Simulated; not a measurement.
# AlH6N: what the fields show

Input

```
crystal:
  periodic: [false, false, false]
  atoms:
    - { symbol: Al, position_ang: [0.02684, 0.255621, -0.027958] }
    - { symbol: H, position_ang: [-0.176422, 0.310137, 1.533497] }
    - { symbol: H, position_ang: [1.505596, 0.363515, -0.638752] }
    - { symbol: H, position_ang: [-1.258179, 0.116627, -0.977379] }
    - { symbol: "N", position_ang: [0.047093, -2.517171, 1.372055] }
    - { symbol: H, position_ang: [-0.650974, -2.741527, 0.656883] }
    - { symbol: H, position_ang: [0.987067, -2.583395, 0.970764] }
    - { symbol: H, position_ang: [-0.113021, -1.549906, 1.73359] }
basis:
  gaussian: { orbitals: "6-31G*" }
hamiltonian:
  xc: pbe
  dispersion: d4
relax:
  f_tol: 0.03
  max_steps: 50
output:
  orbitals: {}
```

Run with:

```sh
dft run input.yaml --threads 1 --pin off --max-ram 2048MiB --backend cpu --events-out ev --progress --plain --runs-dir out
```

The fields are those of the relaxed geometry.

Level of theory: RKS PBE-D4/6-31G*.

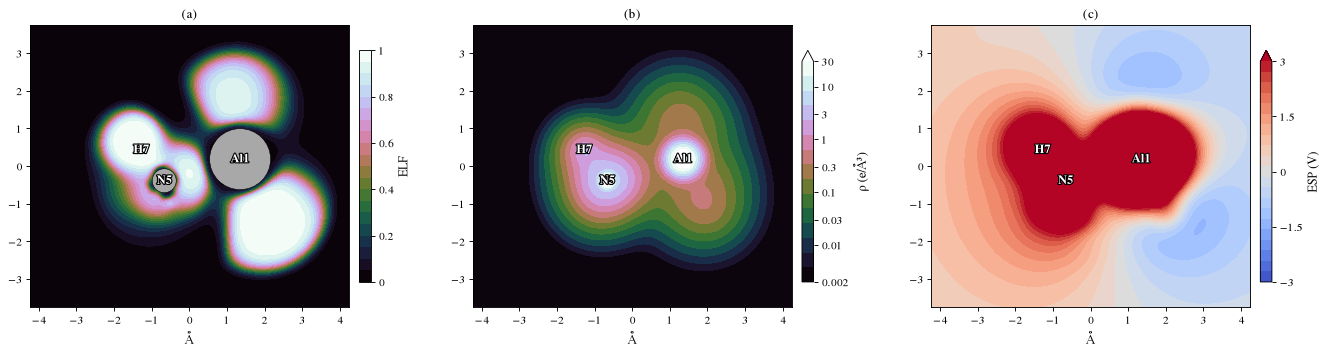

Figure 1. (a) electron localisation function; (b) electron density; (c) electrostatic potential on the plane of atoms Al1, N5 and H7. Grey discs cover the atomic cores in the ELF map.

> Describe what can be read from this map.

The plane passes through Al, N and H nuclei. Al–N (2.10 Å): the density is about 0.43 e/Å³ at the midpoint; the ELF peaks at about 0.95 in the valence shell of N, 0.7 Å from its nucleus, and is about 0.70 at the midpoint. N–H (1.03 Å): the density is about 2.8 e/Å³ at the midpoint; the ELF climbs to about 1 towards the hydrogen, as it does in any bond to H: a covalent bond by its length. In this plane, outside the dense part of the molecule, the potential is most negative (−1.3 V) near H2, H3 and H4, which lies off the plane.

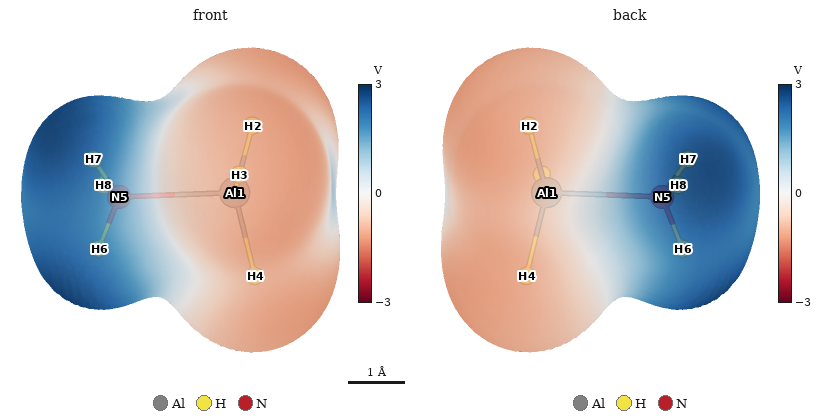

Figure 2. The molecular electrostatic potential painted on the density surface at 0.002 e/bohr³, seen from the front and from behind; red is negative and blue positive.

> Describe the electrostatic potential map.

The most negative region (about −1.2 V) lies over H2, H3 and H4, the most positive (about +2.8 V) over H6, H7 and H8.

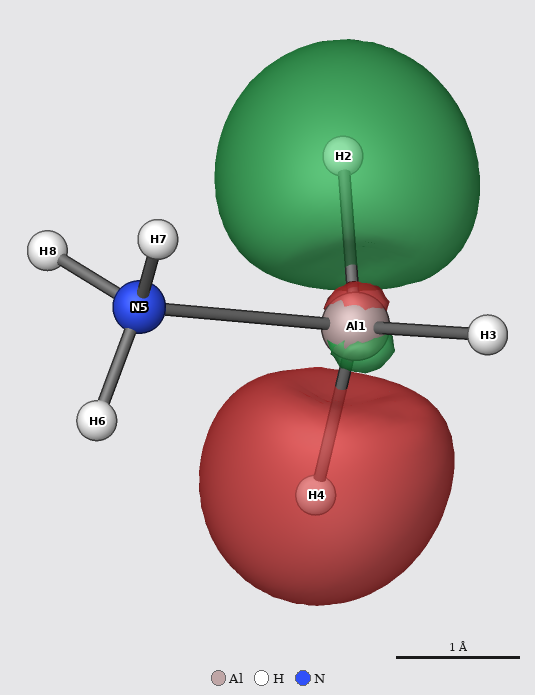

Figure 3. The HOMO at ±0.15 Å⁻³ᐟ² (green and red are the two phases), seen at a tilt.

> Where does this orbital lie, and at what energy?

By Hirshfeld shares it lies mainly on Al1 (about 35 %), H2 (about 30 %) and H4 (about 30 %). It is one of a degenerate set, so its orientation is arbitrary. Its energy is −6.04 eV.

Time and hardware: the PBE-D4/6-31G* relaxation behind this (8 atoms in its input) took 19 s on one thread of Arm Neoverse V2, with a peak memory of 0.11 GiB. The host was shared, and the program was a development build.
